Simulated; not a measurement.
Run report: SiN₂H₆O, molecular dynamics (part 2 of 3)

The same run, continued: SiN₂H₆O; RKS revPBE-D4/6-31G*. It belongs to a series of runs on one base structure; here: dynamics from the highest image of the converged band.

Geometry of the input (Å):
```
Si -0.3121  -0.1045  0.3131
H  0.8105  -0.0669  1.5322
N  1.5909  -0.0253  0.3204
H  2.1604  -0.8529  0.1172
H  2.0972  0.8589  0.2121
O  -0.6064  1.2264  -0.7206
H  -1.4188  1.6955  -0.4452
N  -0.5066  -1.6655  -0.4821
H  -1.3303  -2.2071  -0.2113
H  -0.4192  -1.6685  -1.5053
```

**What the program printed, continued**
```
md step   102: t =    51.00 fs  T =  1071.1 K  F+E_penalty+E_count = -12999.38834939 eV  E_kin = 1.107645 eV  conserved = -12998.28070432 eV  (31 SCF iters, 3 dispersion substeps)
md step   103: t =    51.50 fs  T =  1103.2 K  F+E_penalty+E_count = -12999.42332054 eV  E_kin = 1.140828 eV  conserved = -12998.28249243 eV  (31 SCF iters, 3 dispersion substeps)
md step   104: t =    52.00 fs  T =  1095.6 K  F+E_penalty+E_count = -12999.41637749 eV  E_kin = 1.132939 eV  conserved = -12998.28343843 eV  (30 SCF iters, 3 dispersion substeps)
md step   105: t =    52.50 fs  T =  1042.3 K  F+E_penalty+E_count = -12999.35995025 eV  E_kin = 1.077831 eV  conserved = -12998.28211955 eV  (30 SCF iters, 3 dispersion substeps)
md step   106: t =    53.00 fs  T =   969.0 K  F+E_penalty+E_count = -12999.28061358 eV  E_kin = 1.002021 eV  conserved = -12998.27859223 eV  (30 SCF iters, 3 dispersion substeps)
md step   107: t =    53.50 fs  T =   926.6 K  F+E_penalty+E_count = -12999.23419161 eV  E_kin = 0.958196 eV  conserved = -12998.27599610 eV  (30 SCF iters, 3 dispersion substeps)
md step   108: t =    54.00 fs  T =   949.4 K  F+E_penalty+E_count = -12999.25934456 eV  E_kin = 0.981754 eV  conserved = -12998.27759009 eV  (30 SCF iters, 3 dispersion substeps)
md step   109: t =    54.50 fs  T =  1017.0 K  F+E_penalty+E_count = -12999.33344014 eV  E_kin = 1.051659 eV  conserved = -12998.28178076 eV  (30 SCF iters, 3 dispersion substeps)
md step   110: t =    55.00 fs  T =  1073.8 K  F+E_penalty+E_count = -12999.39461151 eV  E_kin = 1.110438 eV  conserved = -12998.28417390 eV  (30 SCF iters, 3 dispersion substeps)
md step   111: t =    55.50 fs  T =  1083.1 K  F+E_penalty+E_count = -12999.40319752 eV  E_kin = 1.119989 eV  conserved = -12998.28320838 eV  (30 SCF iters, 3 dispersion substeps)
md step   112: t =    56.00 fs  T =  1050.5 K  F+E_penalty+E_count = -12999.36698630 eV  E_kin = 1.086250 eV  conserved = -12998.28073664 eV  (30 SCF iters, 3 dispersion substeps)
md step   113: t =    56.50 fs  T =  1004.3 K  F+E_penalty+E_count = -12999.31759917 eV  E_kin = 1.038538 eV  conserved = -12998.27906160 eV  (30 SCF iters, 3 dispersion substeps)
md step   114: t =    57.00 fs  T =   965.8 K  F+E_penalty+E_count = -12999.27754982 eV  E_kin = 0.998664 eV  conserved = -12998.27888602 eV  (30 SCF iters, 3 dispersion substeps)
md step   115: t =    57.50 fs  T =   937.3 K  F+E_penalty+E_count = -12999.24868122 eV  E_kin = 0.969236 eV  conserved = -12998.27944512 eV  (30 SCF iters, 3 dispersion substeps)
md step   116: t =    58.00 fs  T =   911.2 K  F+E_penalty+E_count = -12999.22196576 eV  E_kin = 0.942206 eV  conserved = -12998.27975946 eV  (30 SCF iters, 3 dispersion substeps)
md step   117: t =    58.50 fs  T =   882.0 K  F+E_penalty+E_count = -12999.19155557 eV  E_kin = 0.912091 eV  conserved = -12998.27946477 eV  (30 SCF iters, 3 dispersion substeps)
md step   118: t =    59.00 fs  T =   852.9 K  F+E_penalty+E_count = -12999.16069481 eV  E_kin = 0.881935 eV  conserved = -12998.27875998 eV  (30 SCF iters, 3 dispersion substeps)
md step   119: t =    59.50 fs  T =   832.8 K  F+E_penalty+E_count = -12999.13925996 eV  E_kin = 0.861229 eV  conserved = -12998.27803096 eV  (30 SCF iters, 3 dispersion substeps)
md step   120: t =    60.00 fs  T =   832.1 K  F+E_penalty+E_count = -12999.13802898 eV  E_kin = 0.860409 eV  conserved = -12998.27761993 eV  (29 SCF iters, 3 dispersion substeps)
md step   121: t =    60.50 fs  T =   856.3 K  F+E_penalty+E_count = -12999.16329014 eV  E_kin = 0.885508 eV  conserved = -12998.27778224 eV  (30 SCF iters, 3 dispersion substeps)
md step   122: t =    61.00 fs  T =   903.3 K  F+E_penalty+E_count = -12999.21281744 eV  E_kin = 0.934135 eV  conserved = -12998.27868286 eV  (30 SCF iters, 3 dispersion substeps)
md step   123: t =    61.50 fs  T =   960.5 K  F+E_penalty+E_count = -12999.27355110 eV  E_kin = 0.993249 eV  conserved = -12998.28030161 eV  (30 SCF iters, 3 dispersion substeps)
md step   124: t =    62.00 fs  T =  1006.1 K  F+E_penalty+E_count = -12999.32256243 eV  E_kin = 1.040374 eV  conserved = -12998.28218890 eV  (30 SCF iters, 3 dispersion substeps)
md step   125: t =    62.50 fs  T =  1016.8 K  F+E_penalty+E_count = -12999.33468745 eV  E_kin = 1.051425 eV  conserved = -12998.28326238 eV  (30 SCF iters, 3 dispersion substeps)
md step   126: t =    63.00 fs  T =   983.0 K  F+E_penalty+E_count = -12999.29879633 eV  E_kin = 1.016515 eV  conserved = -12998.28228106 eV  (30 SCF iters, 3 dispersion substeps)
md step   127: t =    63.50 fs  T =   923.1 K  F+E_penalty+E_count = -12999.23410212 eV  E_kin = 0.954550 eV  conserved = -12998.27955180 eV  (30 SCF iters, 3 dispersion substeps)
md step   128: t =    64.00 fs  T =   875.1 K  F+E_penalty+E_count = -12999.18279418 eV  E_kin = 0.904903 eV  conserved = -12998.27789073 eV  (30 SCF iters, 3 dispersion substeps)
md step   129: t =    64.50 fs  T =   861.3 K  F+E_penalty+E_count = -12999.17001306 eV  E_kin = 0.890620 eV  conserved = -12998.27939256 eV  (30 SCF iters, 3 dispersion substeps)
md step   130: t =    65.00 fs  T =   865.0 K  F+E_penalty+E_count = -12999.17637584 eV  E_kin = 0.894490 eV  conserved = -12998.28188581 eV  (30 SCF iters, 3 dispersion substeps)
md step   131: t =    65.50 fs  T =   855.9 K  F+E_penalty+E_count = -12999.16715220 eV  E_kin = 0.885031 eV  conserved = -12998.28212105 eV  (30 SCF iters, 3 dispersion substeps)
md step   132: t =    66.00 fs  T =   827.9 K  F+E_penalty+E_count = -12999.13650423 eV  E_kin = 0.856136 eV  conserved = -12998.28036787 eV  (30 SCF iters, 3 dispersion substeps)
md step   133: t =    66.50 fs  T =   799.4 K  F+E_penalty+E_count = -12999.10580357 eV  E_kin = 0.826649 eV  conserved = -12998.27915429 eV  (30 SCF iters, 3 dispersion substeps)
md step   134: t =    67.00 fs  T =   783.7 K  F+E_penalty+E_count = -12999.08993974 eV  E_kin = 0.810364 eV  conserved = -12998.27957579 eV  (30 SCF iters, 3 dispersion substeps)
md step   135: t =    67.50 fs  T =   774.2 K  F+E_penalty+E_count = -12999.08123266 eV  E_kin = 0.800631 eV  conserved = -12998.28060166 eV  (30 SCF iters, 3 dispersion substeps)
md step   136: t =    68.00 fs  T =   756.1 K  F+E_penalty+E_count = -12999.06285945 eV  E_kin = 0.781912 eV  conserved = -12998.28094794 eV  (30 SCF iters, 3 dispersion substeps)
md step   137: t =    68.50 fs  T =   722.5 K  F+E_penalty+E_count = -12999.02744928 eV  E_kin = 0.747131 eV  conserved = -12998.28031864 eV  (30 SCF iters, 3 dispersion substeps)
md step   138: t =    69.00 fs  T =   680.1 K  F+E_penalty+E_count = -12998.98241322 eV  E_kin = 0.703243 eV  conserved = -12998.27917012 eV  (30 SCF iters, 3 dispersion substeps)
md step   139: t =    69.50 fs  T =   643.8 K  F+E_penalty+E_count = -12998.94382690 eV  E_kin = 0.665734 eV  conserved = -12998.27809326 eV  (30 SCF iters, 3 dispersion substeps)
md step   140: t =    70.00 fs  T =   628.6 K  F+E_penalty+E_count = -12998.92751230 eV  E_kin = 0.649996 eV  conserved = -12998.27751645 eV  (29 SCF iters, 3 dispersion substeps)
md step   141: t =    70.50 fs  T =   642.6 K  F+E_penalty+E_count = -12998.94220137 eV  E_kin = 0.664527 eV  conserved = -12998.27767421 eV  (30 SCF iters, 3 dispersion substeps)
md step   142: t =    71.00 fs  T =   683.9 K  F+E_penalty+E_count = -12998.98578736 eV  E_kin = 0.707185 eV  conserved = -12998.27860280 eV  (31 SCF iters, 3 dispersion substeps)
md step   143: t =    71.50 fs  T =   739.7 K  F+E_penalty+E_count = -12999.04498910 eV  E_kin = 0.764946 eV  conserved = -12998.28004333 eV  (31 SCF iters, 3 dispersion substeps)
md step   144: t =    72.00 fs  T =   791.5 K  F+E_penalty+E_count = -12999.09978102 eV  E_kin = 0.818453 eV  conserved = -12998.28132826 eV  (30 SCF iters, 3 dispersion substeps)
md step   145: t =    72.50 fs  T =   824.0 K  F+E_penalty+E_count = -12999.13369314 eV  E_kin = 0.852106 eV  conserved = -12998.28158699 eV  (30 SCF iters, 3 dispersion substeps)
md step   146: t =    73.00 fs  T =   836.8 K  F+E_penalty+E_count = -12999.14595521 eV  E_kin = 0.865319 eV  conserved = -12998.28063615 eV  (30 SCF iters, 3 dispersion substeps)
md step   147: t =    73.50 fs  T =   843.9 K  F+E_penalty+E_count = -12999.15248885 eV  E_kin = 0.872673 eV  conserved = -12998.27981628 eV  (30 SCF iters, 3 dispersion substeps)
md step   148: t =    74.00 fs  T =   856.2 K  F+E_penalty+E_count = -12999.16611230 eV  E_kin = 0.885412 eV  conserved = -12998.28070032 eV  (31 SCF iters, 3 dispersion substeps)
md step   149: t =    74.50 fs  T =   863.7 K  F+E_penalty+E_count = -12999.17558778 eV  E_kin = 0.893146 eV  conserved = -12998.28244144 eV  (30 SCF iters, 3 dispersion substeps)
md step   150: t =    75.00 fs  T =   846.5 K  F+E_penalty+E_count = -12999.15783174 eV  E_kin = 0.875369 eV  conserved = -12998.28246322 eV  (30 SCF iters, 3 dispersion substeps)
md step   151: t =    75.50 fs  T =   805.1 K  F+E_penalty+E_count = -12999.11272860 eV  E_kin = 0.832516 eV  conserved = -12998.28021268 eV  (31 SCF iters, 3 dispersion substeps)
md step   152: t =    76.00 fs  T =   766.6 K  F+E_penalty+E_count = -12999.07077049 eV  E_kin = 0.792727 eV  conserved = -12998.27804300 eV  (30 SCF iters, 3 dispersion substeps)
md step   153: t =    76.50 fs  T =   757.3 K  F+E_penalty+E_count = -12999.06117473 eV  E_kin = 0.783111 eV  conserved = -12998.27806330 eV  (30 SCF iters, 3 dispersion substeps)
md step   154: t =    77.00 fs  T =   776.1 K  F+E_penalty+E_count = -12999.08232288 eV  E_kin = 0.802538 eV  conserved = -12998.27978501 eV  (30 SCF iters, 3 dispersion substeps)
md step   155: t =    77.50 fs  T =   798.9 K  F+E_penalty+E_count = -12999.10742586 eV  E_kin = 0.826095 eV  conserved = -12998.28133048 eV  (31 SCF iters, 3 dispersion substeps)
md step   156: t =    78.00 fs  T =   802.0 K  F+E_penalty+E_count = -12999.11089749 eV  E_kin = 0.829303 eV  conserved = -12998.28159437 eV  (30 SCF iters, 3 dispersion substeps)
md step   157: t =    78.50 fs  T =   778.3 K  F+E_penalty+E_count = -12999.08551813 eV  E_kin = 0.804794 eV  conserved = -12998.28072436 eV  (31 SCF iters, 3 dispersion substeps)
md step   158: t =    79.00 fs  T =   737.2 K  F+E_penalty+E_count = -12999.04170510 eV  E_kin = 0.762301 eV  conserved = -12998.27940398 eV  (31 SCF iters, 3 dispersion substeps)
md step   159: t =    79.50 fs  T =   696.0 K  F+E_penalty+E_count = -12998.99790822 eV  E_kin = 0.719674 eV  conserved = -12998.27823392 eV  (31 SCF iters, 3 dispersion substeps)
md step   160: t =    80.00 fs  T =   670.9 K  F+E_penalty+E_count = -12998.97134327 eV  E_kin = 0.693786 eV  conserved = -12998.27755761 eV  (31 SCF iters, 3 dispersion substeps)
md step   161: t =    80.50 fs  T =   671.9 K  F+E_penalty+E_count = -12998.97231543 eV  E_kin = 0.694812 eV  conserved = -12998.27750364 eV  (31 SCF iters, 3 dispersion substeps)
md step   162: t =    81.00 fs  T =   700.0 K  F+E_penalty+E_count = -12999.00193627 eV  E_kin = 0.723899 eV  conserved = -12998.27803747 eV  (32 SCF iters, 3 dispersion substeps)
md step   163: t =    81.50 fs  T =   748.2 K  F+E_penalty+E_count = -12999.05260940 eV  E_kin = 0.773655 eV  conserved = -12998.27895393 eV  (32 SCF iters, 3 dispersion substeps)
md step   164: t =    82.00 fs  T =   804.0 K  F+E_penalty+E_count = -12999.11128745 eV  E_kin = 0.831417 eV  conserved = -12998.27987026 eV  (30 SCF iters, 3 dispersion substeps)
md step   165: t =    82.50 fs  T =   855.8 K  F+E_penalty+E_count = -12999.16531262 eV  E_kin = 0.884949 eV  conserved = -12998.28036386 eV  (31 SCF iters, 3 dispersion substeps)
md step   166: t =    83.00 fs  T =   897.5 K  F+E_penalty+E_count = -12999.20842905 eV  E_kin = 0.928070 eV  conserved = -12998.28035939 eV  (31 SCF iters, 3 dispersion substeps)
md step   167: t =    83.50 fs  T =   929.3 K  F+E_penalty+E_count = -12999.24137757 eV  E_kin = 0.960942 eV  conserved = -12998.28043598 eV  (31 SCF iters, 3 dispersion substeps)
md step   168: t =    84.00 fs  T =   949.9 K  F+E_penalty+E_count = -12999.26355306 eV  E_kin = 0.982273 eV  conserved = -12998.28128003 eV  (31 SCF iters, 3 dispersion substeps)
md step   169: t =    84.50 fs  T =   949.3 K  F+E_penalty+E_count = -12999.26415031 eV  E_kin = 0.981695 eV  conserved = -12998.28245570 eV  (30 SCF iters, 3 dispersion substeps)
md step   170: t =    85.00 fs  T =   915.5 K  F+E_penalty+E_count = -12999.22905568 eV  E_kin = 0.946683 eV  conserved = -12998.28237241 eV  (30 SCF iters, 3 dispersion substeps)
md step   171: t =    85.50 fs  T =   853.3 K  F+E_penalty+E_count = -12999.16263547 eV  E_kin = 0.882423 eV  conserved = -12998.28021221 eV  (31 SCF iters, 3 dispersion substeps)
md step   172: t =    86.00 fs  T =   793.4 K  F+E_penalty+E_count = -12999.09786587 eV  E_kin = 0.820429 eV  conserved = -12998.27743672 eV  (31 SCF iters, 3 dispersion substeps)
md step   173: t =    86.50 fs  T =   772.2 K  F+E_penalty+E_count = -12999.07498546 eV  E_kin = 0.798505 eV  conserved = -12998.27648057 eV  (30 SCF iters, 3 dispersion substeps)
md step   174: t =    87.00 fs  T =   801.8 K  F+E_penalty+E_count = -12999.10719873 eV  E_kin = 0.829175 eV  conserved = -12998.27802329 eV  (31 SCF iters, 3 dispersion substeps)
md step   175: t =    87.50 fs  T =   860.9 K  F+E_penalty+E_count = -12999.17073624 eV  E_kin = 0.890266 eV  conserved = -12998.28047037 eV  (31 SCF iters, 3 dispersion substeps)
md step   176: t =    88.00 fs  T =   914.0 K  F+E_penalty+E_count = -12999.22708136 eV  E_kin = 0.945120 eV  conserved = -12998.28196162 eV  (30 SCF iters, 3 dispersion substeps)
md step   177: t =    88.50 fs  T =   936.7 K  F+E_penalty+E_count = -12999.25049653 eV  E_kin = 0.968587 eV  conserved = -12998.28190997 eV  (30 SCF iters, 3 dispersion substeps)
md step   178: t =    89.00 fs  T =   925.9 K  F+E_penalty+E_count = -12999.23827305 eV  E_kin = 0.957466 eV  conserved = -12998.28080728 eV  (30 SCF iters, 3 dispersion substeps)
md step   179: t =    89.50 fs  T =   894.8 K  F+E_penalty+E_count = -12999.20466596 eV  E_kin = 0.925251 eV  conserved = -12998.27941470 eV  (31 SCF iters, 3 dispersion substeps)
md step   180: t =    90.00 fs  T =   862.0 K  F+E_penalty+E_count = -12999.16969729 eV  E_kin = 0.891406 eV  conserved = -12998.27829124 eV  (32 SCF iters, 3 dispersion substeps)
md step   181: t =    90.50 fs  T =   843.8 K  F+E_penalty+E_count = -12999.15031261 eV  E_kin = 0.872606 eV  conserved = -12998.27770640 eV  (29 SCF iters, 3 dispersion substeps)
md step   182: t =    91.00 fs  T =   849.2 K  F+E_penalty+E_count = -12999.15581901 eV  E_kin = 0.878123 eV  conserved = -12998.27769595 eV  (30 SCF iters, 3 dispersion substeps)
md step   183: t =    91.50 fs  T =   879.0 K  F+E_penalty+E_count = -12999.18706806 eV  E_kin = 0.908950 eV  conserved = -12998.27811781 eV  (31 SCF iters, 3 dispersion substeps)
md step   184: t =    92.00 fs  T =   928.2 K  F+E_penalty+E_count = -12999.23854580 eV  E_kin = 0.959844 eV  conserved = -12998.27870198 eV  (30 SCF iters, 3 dispersion substeps)
md step   185: t =    92.50 fs  T =   989.5 K  F+E_penalty+E_count = -12999.30239753 eV  E_kin = 1.023214 eV  conserved = -12998.27918380 eV  (30 SCF iters, 3 dispersion substeps)
md step   186: t =    93.00 fs  T =  1056.6 K  F+E_penalty+E_count = -12999.37215383 eV  E_kin = 1.092583 eV  conserved = -12998.27957076 eV  (31 SCF iters, 3 dispersion substeps)
md step   187: t =    93.50 fs  T =  1123.7 K  F+E_penalty+E_count = -12999.44230400 eV  E_kin = 1.161991 eV  conserved = -12998.28031281 eV  (31 SCF iters, 3 dispersion substeps)
md step   188: t =    94.00 fs  T =  1179.8 K  F+E_penalty+E_count = -12999.50190307 eV  E_kin = 1.220034 eV  conserved = -12998.28186915 eV  (31 SCF iters, 3 dispersion substeps)
md step   189: t =    94.50 fs  T =  1204.2 K  F+E_penalty+E_count = -12999.52897841 eV  E_kin = 1.245229 eV  conserved = -12998.28374990 eV  (30 SCF iters, 3 dispersion substeps)
md step   190: t =    95.00 fs  T =  1174.4 K  F+E_penalty+E_count = -12999.49876357 eV  E_kin = 1.214474 eV  conserved = -12998.28428978 eV  (30 SCF iters, 3 dispersion substeps)
md step   191: t =    95.50 fs  T =  1088.3 K  F+E_penalty+E_count = -12999.40755122 eV  E_kin = 1.125423 eV  conserved = -12998.28212826 eV  (31 SCF iters, 3 dispersion substeps)
md step   192: t =    96.00 fs  T =   979.0 K  F+E_penalty+E_count = -12999.29055553 eV  E_kin = 1.012348 eV  conserved = -12998.27820732 eV  (32 SCF iters, 3 dispersion substeps)
md step   193: t =    96.50 fs  T =   900.4 K  F+E_penalty+E_count = -12999.20663942 eV  E_kin = 0.931042 eV  conserved = -12998.27559706 eV  (32 SCF iters, 3 dispersion substeps)
md step   194: t =    97.00 fs  T =   887.4 K  F+E_penalty+E_count = -12999.19412346 eV  E_kin = 0.917691 eV  conserved = -12998.27643227 eV  (32 SCF iters, 3 dispersion substeps)
md step   195: t =    97.50 fs  T =   929.2 K  F+E_penalty+E_count = -12999.24046354 eV  E_kin = 0.960861 eV  conserved = -12998.27960240 eV  (32 SCF iters, 3 dispersion substeps)
md step   196: t =    98.00 fs  T =   981.6 K  F+E_penalty+E_count = -12999.29734458 eV  E_kin = 1.015017 eV  conserved = -12998.28232779 eV  (32 SCF iters, 3 dispersion substeps)
md step   197: t =    98.50 fs  T =  1003.4 K  F+E_penalty+E_count = -12999.32061755 eV  E_kin = 1.037596 eV  conserved = -12998.28302154 eV  (31 SCF iters, 3 dispersion substeps)
md step   198: t =    99.00 fs  T =   979.9 K  F+E_penalty+E_count = -12999.29523728 eV  E_kin = 1.013276 eV  conserved = -12998.28196132 eV  (31 SCF iters, 3 dispersion substeps)
md step   199: t =    99.50 fs  T =   921.7 K  F+E_penalty+E_count = -12999.23336900 eV  E_kin = 0.953155 eV  conserved = -12998.28021430 eV  (31 SCF iters, 3 dispersion substeps)
these checks for a lower state are left out or cut short: starts, cluster_reference, orbital_swaps, neighbouring_geometries, increment
973 factors; their error is unknown
mean field -12998.67625895 eV, -477.6925416970 hartree, gradient 1.2e-5 eV, S^2 0.000000; 0 other end points of the search recorded, 0 dependent functions left out
the calculation of the forces begins
reference -12998.67629555 eV, -477.6925430421 hartree; 21, 21 occupied and 55, 55 virtual orbitals, 973 factors
973 factors; their error is unknown
mean field evaluation 1632: about -12998.6763 eV, gradient 2.3e-4 eV
mean field -12998.67625895 eV, -477.6925416970 hartree, gradient 2.2e-5 eV, S^2 0.000000; 1 other end points of the search recorded, 0 dependent functions left out
the calculation of the forces begins
reference -12998.67629555 eV, -477.6925430421 hartree; 21, 21 occupied and 55, 55 virtual orbitals, 973 factors
md step   200: t =   100.00 fs  T =   851.7 K  F+E_penalty+E_count = -12999.15940611 eV  E_kin = 0.880743 eV  conserved = -12998.27866276 eV  (31 SCF iters, 3 dispersion substeps)
```

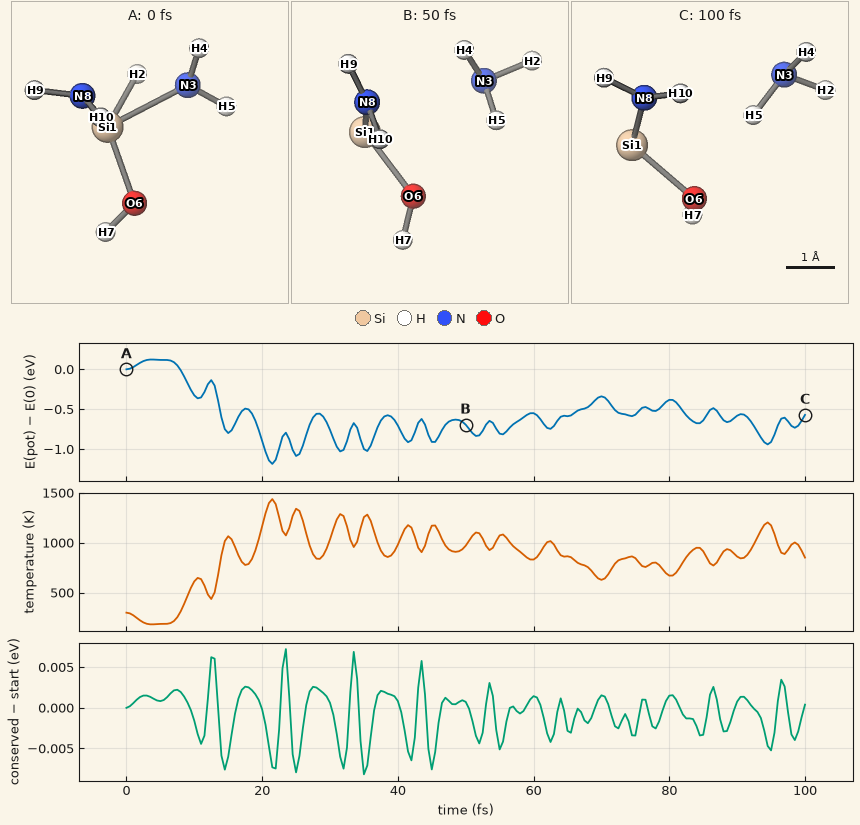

Fig. 1: Frames of the molecular dynamics (ball-and-stick, seen at a tilt) above the curves, on which the letters mark them. The trajectory kept here has 201 frames over 100 fs. The temperature starts at 300 K, ranges from 183 to 1438 K and averages 887 K over the second half. The potential energy ends 0.570 eV below its first value. The conserved quantity stays within 0.015 eV. After an unweighted best fit of the last frame on the first, the root-mean-square displacement is 0.92 Å, and H2 has moved furthest (1.83 Å).

The revPBE-D4/6-31G* dynamics run behind this (10 atoms in its input) took 6.5 min of wall time on one thread of Arm Neoverse V2, with a peak memory of 0.11 GiB. Command: `dft run input.yaml --threads 1 --pin off --max-ram 2048MiB --backend cpu --events-out ev --progress --plain --runs-dir out`. The host was shared, and the program was a development build.
